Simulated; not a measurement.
## Molecular dynamics, with input and output: BNH6O2 (part 1 of 3)

System: BNH6O2.
Method: RHF/def2-SVP.

It belongs to a series of runs on one base structure; here: dynamics from the highest image of the converged band. Figures and captions count atoms from 1; the log counts them from 0 in places.

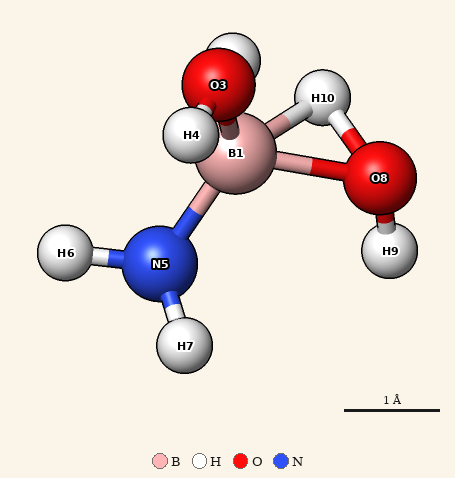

Fig. 1: The input geometry (ball-and-stick view, seen at an oblique angle; atoms are numbered from 1 in the order of the input).

### The input
```yaml
crystal:
  periodic: [false, false, false]
  atoms:
    - { symbol: B, position_ang: [-0.12881, 0.190618, 0.095081] }
    - { symbol: H, position_ang: [-0.220763, -0.135023, 1.451396] }
    - { symbol: O, position_ang: [1.076135, -0.358814, -0.301717] }
    - { symbol: H, position_ang: [1.141469, -0.479109, -1.234957] }
    - { symbol: "N", position_ang: [-1.42118, -0.040843, -0.563937] }
    - { symbol: H, position_ang: [-1.633686, -1.001192, -0.760356] }
    - { symbol: H, position_ang: [-1.565238, 0.499761, -1.399012] }
    - { symbol: O, position_ang: [0.003622, 1.712295, 0.479438] }
    - { symbol: H, position_ang: [-0.828991, 2.156308, 0.391993] }
    - { symbol: H, position_ang: [-0.105358, 0.8804, 1.36357] }
basis:
  gaussian: { orbitals: def2-SVP }
hamiltonian:
  xc: hf
md:
  timestep: 0.5
  n_steps: 200
  ensemble: nve
  temperature: 300.0
  initial_velocities: maxwell_boltzmann
  seed: 10481
```

Run as:
```bash
dft run input.yaml --threads 1 --pin off --max-ram 2048MiB --backend cpu --events-out ev --progress --plain --runs-dir out
```

### What the program printed
```
Engine: dft, x86_64-unknown-linux-gnu
Functional definition: HF
  exchange = exact_x
  correlation = 0
932 factors; integrals over basis functions are off by at most 4.7e-4 eV
mean field evaluation 1: about -6313.3161 eV, gradient 4.7e1 eV
mean field evaluation 2: about -6313.4623 eV, gradient 4.7e1 eV
mean field evaluation 4: about -6317.8835 eV, gradient 3.2e0 eV
mean field evaluation 8: about -6317.9255 eV, gradient 2.1e-4 eV
mean field -6317.92551612 eV, -232.1794802737 hartree, gradient 1.8e-5 eV, S^2 0.000000; 0 other end points of the search recorded, 0 dependent functions left out
the calculation of the forces begins
reference -6317.92551612 eV, -232.1794802737 hartree; 17, 17 occupied and 69, 69 virtual orbitals, 932 factors
md step     0: t =     0.00 fs  T =   300.0 K  F+E_penalty+E_count = -6317.92551612 eV  E_kin = 0.310224 eV  conserved = -6317.61529212 eV  (34 SCF iters)
these checks for a lower state are left out or cut short: starts, cluster_reference, orbital_swaps, neighbouring_geometries, increment
932 factors; integrals over basis functions are off by at most 4.9e-4 eV
mean field evaluation 16: about -6317.9200 eV, gradient 6.5e-3 eV
mean field -6317.92003910 eV, -232.1792789968 hartree, gradient 5.8e-5 eV, S^2 0.000000; 0 other end points of the search recorded, 0 dependent functions left out
the calculation of the forces begins
reference -6317.92003910 eV, -232.1792789968 hartree; 17, 17 occupied and 69, 69 virtual orbitals, 932 factors
md step     1: t =     0.50 fs  T =   294.8 K  F+E_penalty+E_count = -6317.92003910 eV  E_kin = 0.304834 eV  conserved = -6317.61520490 eV  (34 SCF iters)
[... from here on the SCF iterations and repeated set-up lines of each step are left out, up to the last step ...]
md step     2: t =     1.00 fs  T =   280.7 K  F+E_penalty+E_count = -6317.90521933 eV  E_kin = 0.290233 eV  conserved = -6317.61498669 eV  (34 SCF iters)
md step     3: t =     1.50 fs  T =   260.8 K  F+E_penalty+E_count = -6317.88443123 eV  E_kin = 0.269726 eV  conserved = -6317.61470521 eV  (34 SCF iters)
md step     4: t =     2.00 fs  T =   239.5 K  F+E_penalty+E_count = -6317.86205742 eV  E_kin = 0.247620 eV  conserved = -6317.61443769 eV  (34 SCF iters)
md step     5: t =     2.50 fs  T =   220.6 K  F+E_penalty+E_count = -6317.84230203 eV  E_kin = 0.228069 eV  conserved = -6317.61423307 eV  (34 SCF iters)
md step     6: t =     3.00 fs  T =   207.3 K  F+E_penalty+E_count = -6317.82842998 eV  E_kin = 0.214334 eV  conserved = -6317.61409567 eV  (33 SCF iters)
md step     7: t =     3.50 fs  T =   201.8 K  F+E_penalty+E_count = -6317.82268417 eV  E_kin = 0.208685 eV  conserved = -6317.61399962 eV  (34 SCF iters)
md step     8: t =     4.00 fs  T =   205.7 K  F+E_penalty+E_count = -6317.82667306 eV  E_kin = 0.212754 eV  conserved = -6317.61391934 eV  (34 SCF iters)
md step     9: t =     4.50 fs  T =   220.4 K  F+E_penalty+E_count = -6317.84177883 eV  E_kin = 0.227926 eV  conserved = -6317.61385284 eV  (33 SCF iters)
md step    10: t =     5.00 fs  T =   247.0 K  F+E_penalty+E_count = -6317.86922883 eV  E_kin = 0.255402 eV  conserved = -6317.61382640 eV  (33 SCF iters)
md step    11: t =     5.50 fs  T =   286.1 K  F+E_penalty+E_count = -6317.90974795 eV  E_kin = 0.295865 eV  conserved = -6317.61388293 eV  (33 SCF iters)
md step    12: t =     6.00 fs  T =   337.4 K  F+E_penalty+E_count = -6317.96298019 eV  E_kin = 0.348926 eV  conserved = -6317.61405381 eV  (34 SCF iters)
md step    13: t =     6.50 fs  T =   399.2 K  F+E_penalty+E_count = -6318.02710672 eV  E_kin = 0.412791 eV  conserved = -6317.61431579 eV  (33 SCF iters)
md step    14: t =     7.00 fs  T =   468.8 K  F+E_penalty+E_count = -6318.09927732 eV  E_kin = 0.484726 eV  conserved = -6317.61455087 eV  (33 SCF iters)
md step    15: t =     7.50 fs  T =   544.2 K  F+E_penalty+E_count = -6318.17735732 eV  E_kin = 0.562789 eV  conserved = -6317.61456809 eV  (33 SCF iters)
md step    16: t =     8.00 fs  T =   626.9 K  F+E_penalty+E_count = -6318.26250400 eV  E_kin = 0.648239 eV  conserved = -6317.61426526 eV  (33 SCF iters)
md step    17: t =     8.50 fs  T =   721.7 K  F+E_penalty+E_count = -6318.36019539 eV  E_kin = 0.746344 eV  conserved = -6317.61385174 eV  (33 SCF iters)
md step    18: t =     9.00 fs  T =   834.6 K  F+E_penalty+E_count = -6318.47685085 eV  E_kin = 0.863064 eV  conserved = -6317.61378681 eV  (33 SCF iters)
md step    19: t =     9.50 fs  T =   966.1 K  F+E_penalty+E_count = -6318.61332360 eV  E_kin = 0.999028 eV  conserved = -6317.61429609 eV  (32 SCF iters)
md step    20: t =    10.00 fs  T =  1109.1 K  F+E_penalty+E_count = -6318.76195605 eV  E_kin = 1.146897 eV  conserved = -6317.61505947 eV  (36 SCF iters)
md step    21: t =    10.50 fs  T =  1253.0 K  F+E_penalty+E_count = -6318.91126250 eV  E_kin = 1.295698 eV  conserved = -6317.61556488 eV  (33 SCF iters)
md step    22: t =    11.00 fs  T =  1390.5 K  F+E_penalty+E_count = -6319.05344561 eV  E_kin = 1.437843 eV  conserved = -6317.61560240 eV  (33 SCF iters)
md step    23: t =    11.50 fs  T =  1520.6 K  F+E_penalty+E_count = -6319.18777027 eV  E_kin = 1.572448 eV  conserved = -6317.61532264 eV  (33 SCF iters)
md step    24: t =    12.00 fs  T =  1647.4 K  F+E_penalty+E_count = -6319.31853580 eV  E_kin = 1.703519 eV  conserved = -6317.61501728 eV  (33 SCF iters)
md step    25: t =    12.50 fs  T =  1775.2 K  F+E_penalty+E_count = -6319.45066724 eV  E_kin = 1.835736 eV  conserved = -6317.61493135 eV  (33 SCF iters)
md step    26: t =    13.00 fs  T =  1905.7 K  F+E_penalty+E_count = -6319.58580097 eV  E_kin = 1.970607 eV  conserved = -6317.61519369 eV  (33 SCF iters)
md step    27: t =    13.50 fs  T =  2035.1 K  F+E_penalty+E_count = -6319.72020605 eV  E_kin = 2.104426 eV  conserved = -6317.61578035 eV  (32 SCF iters)
md step    28: t =    14.00 fs  T =  2155.3 K  F+E_penalty+E_count = -6319.84524116 eV  E_kin = 2.228769 eV  conserved = -6317.61647244 eV  (32 SCF iters)
md step    29: t =    14.50 fs  T =  2257.1 K  F+E_penalty+E_count = -6319.95091302 eV  E_kin = 2.334041 eV  conserved = -6317.61687207 eV  (32 SCF iters)
md step    30: t =    15.00 fs  T =  2335.7 K  F+E_penalty+E_count = -6320.03197080 eV  E_kin = 2.415339 eV  conserved = -6317.61663188 eV  (33 SCF iters)
md step    31: t =    15.50 fs  T =  2395.2 K  F+E_penalty+E_count = -6320.09275276 eV  E_kin = 2.476855 eV  conserved = -6317.61589788 eV  (33 SCF iters)
md step    32: t =    16.00 fs  T =  2445.8 K  F+E_penalty+E_count = -6320.14451602 eV  E_kin = 2.529102 eV  conserved = -6317.61541353 eV  (33 SCF iters)
md step    33: t =    16.50 fs  T =  2493.9 K  F+E_penalty+E_count = -6320.19460540 eV  E_kin = 2.578874 eV  conserved = -6317.61573143 eV  (32 SCF iters)
md step    34: t =    17.00 fs  T =  2535.8 K  F+E_penalty+E_count = -6320.23873233 eV  E_kin = 2.622268 eV  conserved = -6317.61646433 eV  (33 SCF iters)
md step    35: t =    17.50 fs  T =  2562.2 K  F+E_penalty+E_count = -6320.26637949 eV  E_kin = 2.649570 eV  conserved = -6317.61680958 eV  (33 SCF iters)
md step    36: t =    18.00 fs  T =  2568.4 K  F+E_penalty+E_count = -6320.27238052 eV  E_kin = 2.655921 eV  conserved = -6317.61645933 eV  (33 SCF iters)
md step    37: t =    18.50 fs  T =  2559.0 K  F+E_penalty+E_count = -6320.26193514 eV  E_kin = 2.646257 eV  conserved = -6317.61567774 eV  (33 SCF iters)
md step    38: t =    19.00 fs  T =  2545.5 K  F+E_penalty+E_count = -6320.24711690 eV  E_kin = 2.632238 eV  conserved = -6317.61487853 eV  (33 SCF iters)
md step    39: t =    19.50 fs  T =  2539.7 K  F+E_penalty+E_count = -6320.24058549 eV  E_kin = 2.626226 eV  conserved = -6317.61435908 eV  (33 SCF iters)
md step    40: t =    20.00 fs  T =  2549.6 K  F+E_penalty+E_count = -6320.25076369 eV  E_kin = 2.636501 eV  conserved = -6317.61426267 eV  (33 SCF iters)
md step    41: t =    20.50 fs  T =  2577.0 K  F+E_penalty+E_count = -6320.27944224 eV  E_kin = 2.664843 eV  conserved = -6317.61459888 eV  (33 SCF iters)
md step    42: t =    21.00 fs  T =  2617.2 K  F+E_penalty+E_count = -6320.32167070 eV  E_kin = 2.706444 eV  conserved = -6317.61522656 eV  (60 SCF iters)
md step    43: t =    21.50 fs  T =  2661.6 K  F+E_penalty+E_count = -6320.36814996 eV  E_kin = 2.752321 eV  conserved = -6317.61582851 eV  (36 SCF iters)
md step    44: t =    22.00 fs  T =  2702.1 K  F+E_penalty+E_count = -6320.41024175 eV  E_kin = 2.794222 eV  conserved = -6317.61601968 eV  (36 SCF iters)
md step    45: t =    22.50 fs  T =  2736.7 K  F+E_penalty+E_count = -6320.44560714 eV  E_kin = 2.829915 eV  conserved = -6317.61569210 eV  (36 SCF iters)
md step    46: t =    23.00 fs  T =  2769.6 K  F+E_penalty+E_count = -6320.47927604 eV  E_kin = 2.863948 eV  conserved = -6317.61532828 eV  (36 SCF iters)
md step    47: t =    23.50 fs  T =  2805.1 K  F+E_penalty+E_count = -6320.51628535 eV  E_kin = 2.900671 eV  conserved = -6317.61561485 eV  (36 SCF iters)
md step    48: t =    24.00 fs  T =  2838.7 K  F+E_penalty+E_count = -6320.55195385 eV  E_kin = 2.935402 eV  conserved = -6317.61655156 eV  (36 SCF iters)
md step    49: t =    24.50 fs  T =  2857.2 K  F+E_penalty+E_count = -6320.57195720 eV  E_kin = 2.954556 eV  conserved = -6317.61740160 eV  (36 SCF iters)
md step    50: t =    25.00 fs  T =  2848.2 K  F+E_penalty+E_count = -6320.56283400 eV  E_kin = 2.945256 eV  conserved = -6317.61757788 eV  (36 SCF iters)
md step    51: t =    25.50 fs  T =  2808.1 K  F+E_penalty+E_count = -6320.52087895 eV  E_kin = 2.903773 eV  conserved = -6317.61710604 eV  (36 SCF iters)
md step    52: t =    26.00 fs  T =  2742.5 K  F+E_penalty+E_count = -6320.45235444 eV  E_kin = 2.836015 eV  conserved = -6317.61633949 eV  (36 SCF iters)
md step    53: t =    26.50 fs  T =  2662.1 K  F+E_penalty+E_count = -6320.36841032 eV  E_kin = 2.752810 eV  conserved = -6317.61560018 eV  (32 SCF iters)
md step    54: t =    27.00 fs  T =  2577.1 K  F+E_penalty+E_count = -6320.28002357 eV  E_kin = 2.664953 eV  conserved = -6317.61507055 eV  (36 SCF iters)
md step    55: t =    27.50 fs  T =  2495.1 K  F+E_penalty+E_count = -6320.19494836 eV  E_kin = 2.580116 eV  conserved = -6317.61483247 eV  (36 SCF iters)
md step    56: t =    28.00 fs  T =  2419.1 K  F+E_penalty+E_count = -6320.11644402 eV  E_kin = 2.501577 eV  conserved = -6317.61486690 eV  (36 SCF iters)
md step    57: t =    28.50 fs  T =  2348.7 K  F+E_penalty+E_count = -6320.04375101 eV  E_kin = 2.428744 eV  conserved = -6317.61500737 eV  (36 SCF iters)
md step    58: t =    29.00 fs  T =  2282.2 K  F+E_penalty+E_count = -6319.97492041 eV  E_kin = 2.359991 eV  conserved = -6317.61492895 eV  (36 SCF iters)
md step    59: t =    29.50 fs  T =  2221.6 K  F+E_penalty+E_count = -6319.91173033 eV  E_kin = 2.297357 eV  conserved = -6317.61437292 eV  (36 SCF iters)
md step    60: t =    30.00 fs  T =  2175.4 K  F+E_penalty+E_count = -6319.86312201 eV  E_kin = 2.249573 eV  conserved = -6317.61354923 eV  (36 SCF iters)
md step    61: t =    30.50 fs  T =  2155.0 K  F+E_penalty+E_count = -6319.84156833 eV  E_kin = 2.228400 eV  conserved = -6317.61316859 eV  (36 SCF iters)
md step    62: t =    31.00 fs  T =  2165.3 K  F+E_penalty+E_count = -6319.85271994 eV  E_kin = 2.239046 eV  conserved = -6317.61367347 eV  (38 SCF iters)
md step    63: t =    31.50 fs  T =  2199.6 K  F+E_penalty+E_count = -6319.88922666 eV  E_kin = 2.274602 eV  conserved = -6317.61462492 eV  (37 SCF iters)
md step    64: t =    32.00 fs  T =  2245.1 K  F+E_penalty+E_count = -6319.93689912 eV  E_kin = 2.321637 eV  conserved = -6317.61526170 eV  (36 SCF iters)
md step    65: t =    32.50 fs  T =  2292.3 K  F+E_penalty+E_count = -6319.98572797 eV  E_kin = 2.370406 eV  conserved = -6317.61532157 eV  (37 SCF iters)
md step    66: t =    33.00 fs  T =  2339.4 K  F+E_penalty+E_count = -6320.03419719 eV  E_kin = 2.419127 eV  conserved = -6317.61507061 eV  (37 SCF iters)
md step    67: t =    33.50 fs  T =  2389.4 K  F+E_penalty+E_count = -6320.08571748 eV  E_kin = 2.470832 eV  conserved = -6317.61488560 eV  (36 SCF iters)
md step    68: t =    34.00 fs  T =  2444.6 K  F+E_penalty+E_count = -6320.14293545 eV  E_kin = 2.527954 eV  conserved = -6317.61498169 eV  (36 SCF iters)
md step    69: t =    34.50 fs  T =  2503.5 K  F+E_penalty+E_count = -6320.20421525 eV  E_kin = 2.588832 eV  conserved = -6317.61538300 eV  (36 SCF iters)
md step    70: t =    35.00 fs  T =  2559.9 K  F+E_penalty+E_count = -6320.26309581 eV  E_kin = 2.647110 eV  conserved = -6317.61598573 eV  (36 SCF iters)
md step    71: t =    35.50 fs  T =  2604.6 K  F+E_penalty+E_count = -6320.30995027 eV  E_kin = 2.693356 eV  conserved = -6317.61659436 eV  (36 SCF iters)
md step    72: t =    36.00 fs  T =  2628.8 K  F+E_penalty+E_count = -6320.33526358 eV  E_kin = 2.718342 eV  conserved = -6317.61692114 eV  (36 SCF iters)
md step    73: t =    36.50 fs  T =  2628.0 K  F+E_penalty+E_count = -6320.33424284 eV  E_kin = 2.717566 eV  conserved = -6317.61667652 eV  (36 SCF iters)
md step    74: t =    37.00 fs  T =  2606.3 K  F+E_penalty+E_count = -6320.31103665 eV  E_kin = 2.695171 eV  conserved = -6317.61586544 eV  (36 SCF iters)
md step    75: t =    37.50 fs  T =  2575.3 K  F+E_penalty+E_count = -6320.27812240 eV  E_kin = 2.663074 eV  conserved = -6317.61504800 eV  (33 SCF iters)
md step    76: t =    38.00 fs  T =  2546.1 K  F+E_penalty+E_count = -6320.24777831 eV  E_kin = 2.632842 eV  conserved = -6317.61493583 eV  (56 SCF iters)
md step    77: t =    38.50 fs  T =  2520.5 K  F+E_penalty+E_count = -6320.22196779 eV  E_kin = 2.606450 eV  conserved = -6317.61551750 eV  (33 SCF iters)
md step    78: t =    39.00 fs  T =  2491.6 K  F+E_penalty+E_count = -6320.19251468 eV  E_kin = 2.576473 eV  conserved = -6317.61604196 eV  (32 SCF iters)
md step    79: t =    39.50 fs  T =  2452.3 K  F+E_penalty+E_count = -6320.15179229 eV  E_kin = 2.535877 eV  conserved = -6317.61591530 eV  (32 SCF iters)
md step    80: t =    40.00 fs  T =  2404.5 K  F+E_penalty+E_count = -6320.10163438 eV  E_kin = 2.486442 eV  conserved = -6317.61519217 eV  (33 SCF iters)
md step    81: t =    40.50 fs  T =  2358.3 K  F+E_penalty+E_count = -6320.05300700 eV  E_kin = 2.438697 eV  conserved = -6317.61431042 eV  (33 SCF iters)
md step    82: t =    41.00 fs  T =  2326.6 K  F+E_penalty+E_count = -6320.01958894 eV  E_kin = 2.405888 eV  conserved = -6317.61370108 eV  (33 SCF iters)
md step    83: t =    41.50 fs  T =  2318.4 K  F+E_penalty+E_count = -6320.01104071 eV  E_kin = 2.397433 eV  conserved = -6317.61360797 eV  (33 SCF iters)
md step    84: t =    42.00 fs  T =  2335.4 K  F+E_penalty+E_count = -6320.02903921 eV  E_kin = 2.414978 eV  conserved = -6317.61406171 eV  (33 SCF iters)
md step    85: t =    42.50 fs  T =  2371.0 K  F+E_penalty+E_count = -6320.06674804 eV  E_kin = 2.451852 eV  conserved = -6317.61489607 eV  (33 SCF iters)
md step    86: t =    43.00 fs  T =  2413.5 K  F+E_penalty+E_count = -6320.11153606 eV  E_kin = 2.495768 eV  conserved = -6317.61576828 eV  (33 SCF iters)
md step    87: t =    43.50 fs  T =  2450.7 K  F+E_penalty+E_count = -6320.15048149 eV  E_kin = 2.534246 eV  conserved = -6317.61623554 eV  (33 SCF iters)
md step    88: t =    44.00 fs  T =  2476.7 K  F+E_penalty+E_count = -6320.17714414 eV  E_kin = 2.561134 eV  conserved = -6317.61600975 eV  (32 SCF iters)
md step    89: t =    44.50 fs  T =  2495.1 K  F+E_penalty+E_count = -6320.19550360 eV  E_kin = 2.580158 eV  conserved = -6317.61534588 eV  (33 SCF iters)
md step    90: t =    45.00 fs  T =  2514.9 K  F+E_penalty+E_count = -6320.21567432 eV  E_kin = 2.600635 eV  conserved = -6317.61503942 eV  (32 SCF iters)
```

Time and hardware: the run behind this (10 atoms in its input) took 3.7 min (wall time) on one thread of Intel Xeon Platinum 8488C (Sapphire Rapids), with a peak memory of 0.16 GiB. The host was shared, and the program was a development build.
